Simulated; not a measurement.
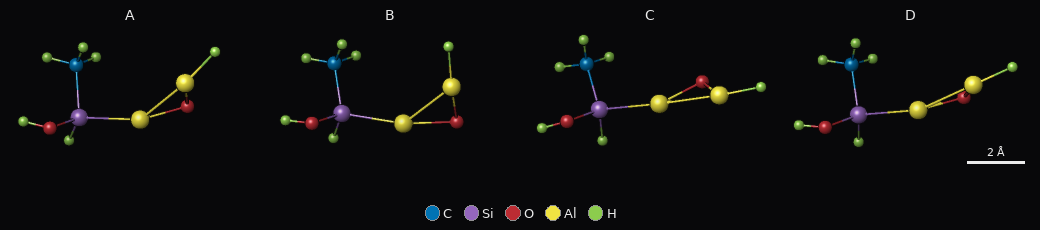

4 geometries from one relaxation of CH$_{6}$Al$_{2}$O$_{2}$Si (coarse preliminary run), in shuffled order. Style: ball-and-stick. Shown at a tilt.

The start comes from a force field.

All numbers below come from RKS PBE-D4/def2-SVP. Settings: force threshold 0.03 eV/Å; at most 200 steps.

### Put them in the order of the run, from the start to the converged end.

B, A, D, C. They are steps 0, 5, 9, 23, at +44.9 kcal/mol, +5.21 kcal/mol, +1.32 kcal/mol relative to the last. The largest move after the best rigid fit is that of an H atom, 2.35 Å. Largest moves by element: H 2.35 Å, O 1.52 Å, Al 0.90 Å, C 0.41 Å, Si 0.18 Å. Near-neighbour distances that change, for instance: Al–Si 2.336 → 2.479 Å, Al–O 1.893 → 1.776 Å, Al–O 1.867 → 1.775 Å, Al–Al 2.468 → 2.399 Å. Bond angles that change, for instance: Al–Al–H 130.4° → 173.5°, Si–Al–Al 137.0° → 175.4°, O–Al–H 159.5° → 126.0°. After 22 accepted moves (23 points after the start) the energy has fallen by 44.9 kcal/mol. Largest force component: 3 eV/Å at the start, 0.0032 eV/Å at the end. The line search rejected the trial step at point 13 of the run, counted from 0. The forces were under the threshold at step 16 (counted from 0), but the run went on from there. Cost: 45 s on 4 threads of Arm Neoverse V1 (shared host).
